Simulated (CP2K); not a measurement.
**N2H3 (hydrazinyl radical) at PM6**

Aim: the vertical ionisation energy of N2H3 (hydrazinyl radical) at PM6, from 2 runs. 

The results are computed with CP2K 2026.2.

1 further run of the same task is left out (it didn't finish).

### 1 The system as given

The species is N2H3 (5 atoms), meant as a doublet with charge 0. SMILES: `[NH]N`. The coordinates come from a PBE0-D4/def2-TZVP relaxation. This is one conformer, not always the lowest.

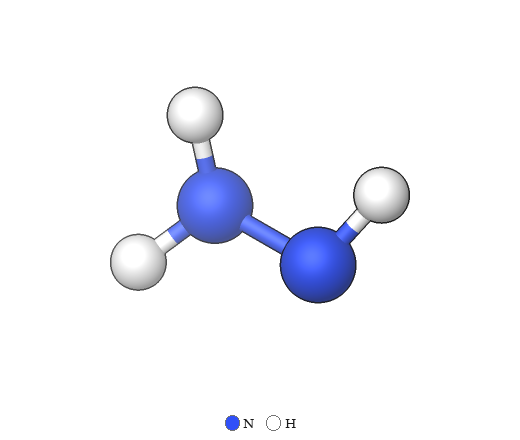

Viewed from a chosen angle; nitrogen blue, hydrogen white.

### 2 A single-point energy at PM6

Contents of molecule.xyz:

```xyz
5

N     -0.187600    -0.818050     0.454040
N     -0.128660     0.235610    -0.368450
H      0.759840    -0.951450     0.811270
H     -1.030950     0.592300    -0.640030
H      0.587360     0.941580    -0.256830
```

Contents of qs.inp:

```
&GLOBAL
  PROJECT qs
  RUN_TYPE ENERGY
  PRINT_LEVEL MEDIUM
&END GLOBAL

&FORCE_EVAL
  METHOD Quickstep
  &DFT
    CHARGE 0
    MULTIPLICITY 2
    UKS T
    &QS
      METHOD PM6
      EPS_DEFAULT 1.0E-10
      &SE
        &COULOMB
          CUTOFF [angstrom] 50
          RC_RANGE [angstrom] 0
        &END COULOMB
        &EXCHANGE
          CUTOFF [angstrom] 50
          RC_RANGE [angstrom] 0
        &END EXCHANGE
      &END SE
    &END QS
    # no periodic images
    &POISSON
      PERIODIC NONE
      POISSON_SOLVER ANALYTIC
    &END POISSON
    &SCF
      SCF_GUESS ATOMIC
      EPS_SCF 1.0E-07
      MAX_SCF 80
      ADDED_MOS 4
      &DIAGONALIZATION
        ALGORITHM STANDARD
      &END DIAGONALIZATION
      &MIXING
        METHOD DIRECT_P_MIXING
        ALPHA 0.4
      &END MIXING
    &END SCF
    &PRINT
      &MOMENTS
        PERIODIC F
        REFERENCE COM
        MAX_MOMENT 1
      &END MOMENTS
      &MO ON
        ENERGIES T
        OCCUPATION_NUMBERS T
        NDIGITS 6
        &EACH
          QS_SCF 0
        &END EACH
        ADD_LAST NUMERIC
      &END MO
      &HIRSHFELD OFF
      &END HIRSHFELD
    &END PRINT
  &END DFT
  &SUBSYS
    &CELL
      ABC [angstrom] 17.8 17.9 17.5
      PERIODIC NONE
    &END CELL
    &TOPOLOGY
      COORD_FILE_NAME molecule.xyz
      COORD_FILE_FORMAT XYZ
      &CENTER_COORDINATES
      &END CENTER_COORDINATES
    &END TOPOLOGY
  &END SUBSYS
&END FORCE_EVAL
```

Started as:

```bash
$ OMP_NUM_THREADS=1 cp2k.psmp -i qs.inp > qs.out 2>&1
```

The log of the run:

```text
CP2K| version string:                                       CP2K version 2026.2
[...]
 GLOBAL| Method name                                                        CP2K
[...]
 GLOBAL| Run type                                                         ENERGY
[...]
                             - Atoms:                                          5
[...]
                             - Spherical basis functions:                     11
[...]
 Number of electrons:                                                          7
[...]
     1 P_Mix/Diag. 0.40E+00    0.0     0.45017252       -11.1461453826 -1.11E+01
[...]
    25 DIIS/Diag.  0.92E-07    0.0     0.00000010       -14.6454837931 -1.37E-13
  *** SCF run converged in    25 steps ***
  Core-core repulsion energy [eV]:                            491.62288897896298
  Core Hamiltonian energy [eV]:                              -641.58671164340444
  Two-electron integral energy [eV]:                         -497.12011718984667
  Electronic energy [eV]:                                    -890.14677023832780
  Total energy [eV]:                                         -398.52388125936483
  Atomic reference energy [eV]:                               400.22211892184578
  Heat of formation [kcal/mol]:                                39.16229394839513
[...]
 SE_DIPOLE| Moment [Debye]         -1.36970031      -2.84234111       0.28072807
 SE_DIPOLE| Derivative [a.u.]       0.00000000       0.00000000       0.00000000
 ENERGY| Total FORCE_EVAL ( QS ) energy [hartree]            -14.645483793112739
[...]
```

It took 0.32 s on 1 thread of Arm Neoverse V1, shared host.

### 3 The singlet cation at the same level

molecule.xyz is that of step 2.

Contents of run.inp:

```
&GLOBAL
 PROJECT run
 RUN_TYPE ENERGY
 PRINT_LEVEL MEDIUM
&END GLOBAL

&FORCE_EVAL
 METHOD QUICKSTEP
 &DFT
  CHARGE 1
  MULTIPLICITY 1
  &QS
   METHOD PM6
   EPS_DEFAULT 1.0E-10
   &SE
    &COULOMB
     CUTOFF [angstrom] 50
     RC_RANGE [angstrom] 0
    &END COULOMB
    &EXCHANGE
     CUTOFF [angstrom] 50
     RC_RANGE [angstrom] 0
    &END EXCHANGE
   &END SE
  &END QS
  &POISSON
   PERIODIC NONE
   POISSON_SOLVER ANALYTIC
  &END POISSON
  &SCF
   SCF_GUESS ATOMIC
   EPS_SCF 1.0E-07
   MAX_SCF 80
   ADDED_MOS 4
   &DIAGONALIZATION
    ALGORITHM STANDARD
   &END DIAGONALIZATION
   &MIXING
    METHOD DIRECT_P_MIXING
    ALPHA 0.4
   &END MIXING
  &END SCF
  &PRINT
   &MOMENTS
    PERIODIC F
    REFERENCE COM
    MAX_MOMENT 1
   &END MOMENTS
   &MO ON
    ENERGIES T
    OCCUPATION_NUMBERS T
    NDIGITS 6
    &EACH
     QS_SCF 0
    &END EACH
    ADD_LAST NUMERIC
   &END MO
   &HIRSHFELD OFF
   &END HIRSHFELD
  &END PRINT
 &END DFT
 &SUBSYS
  &CELL
   ABC [angstrom] 17.8 17.9 17.5
   PERIODIC NONE
  &END CELL
  &TOPOLOGY
   COORD_FILE_NAME molecule.xyz
   COORD_FILE_FORMAT XYZ
   &CENTER_COORDINATES
   &END CENTER_COORDINATES
  &END TOPOLOGY
 &END SUBSYS
&END FORCE_EVAL
```

Started as:

```bash
$ OMP_NUM_THREADS=1 cp2k.psmp run.inp > run.out
```

The log of the run:

```text
CP2K| version string:                                       CP2K version 2026.2
[...]
 GLOBAL| Method name                                                        CP2K
[...]
 GLOBAL| Run type                                                         ENERGY
[...]
                             - Atoms:                                          5
[...]
                             - Spherical basis functions:                     11
[...]
 Number of electrons:                                                         12
[...]
     1 P_Mix/Diag. 0.40E+00    0.0     0.90566309       -10.6744742204 -1.07E+01
[...]
    21 DIIS/Diag.  0.57E-07    0.0     0.00000008       -14.3155825230 -5.15E-14
  *** SCF run converged in    21 steps ***
  Core-core repulsion energy [eV]:                            491.62288897896298
  Core Hamiltonian energy [eV]:                              -600.65333720360979
  Two-electron integral energy [eV]:                         -561.03272587663571
  Electronic energy [eV]:                                    -881.16970014192759
  Total energy [eV]:                                         -389.54681116296467
  Atomic reference energy [eV]:                               400.22211892184578
  Heat of formation [kcal/mol]:                               246.17846469859390
[...]
 SE_DIPOLE| Moment [Debye]         -1.57091380      -2.61903087       0.37114430
 SE_DIPOLE| Derivative [a.u.]       0.00000000       0.00000000       0.00000000
 ENERGY| Total FORCE_EVAL ( QS ) energy [hartree]            -14.315582522978062
[...]
```

It took 0.28 s on 1 thread of Arm Neoverse V1, shared host.

### 4 Summary of results

Level: PM6.

| quantity | value |
| --- | --- |
| doublet N2H3: total energy | -14.64548 Eh |
| doublet N2H3: dipole moment | 3.17 D |
| doublet N2H3: HOMO energy (highest over α and β) | -9.09 eV |
| doublet N2H3: LUMO energy (lowest over α and β) | 1.16 eV |
| doublet N2H3: heat of formation | 39.2 kcal/mol |
| singlet cation: total energy | -14.31558 Eh |
| singlet cation: HOMO energy | -19.13 eV |
| singlet cation: LUMO energy | -8.82 eV |
| singlet cation: HOMO–LUMO gap | 10.31 eV |
| singlet cation: heat of formation | 246.2 kcal/mol |
| vertical ionisation energy (to the singlet cation) | 8.977 eV |

**Reading.** The vertical ionisation energy comes to 8.98 eV (207 kcal/mol). Only the singlet of the ionised species was computed; a triplet could lie lower.
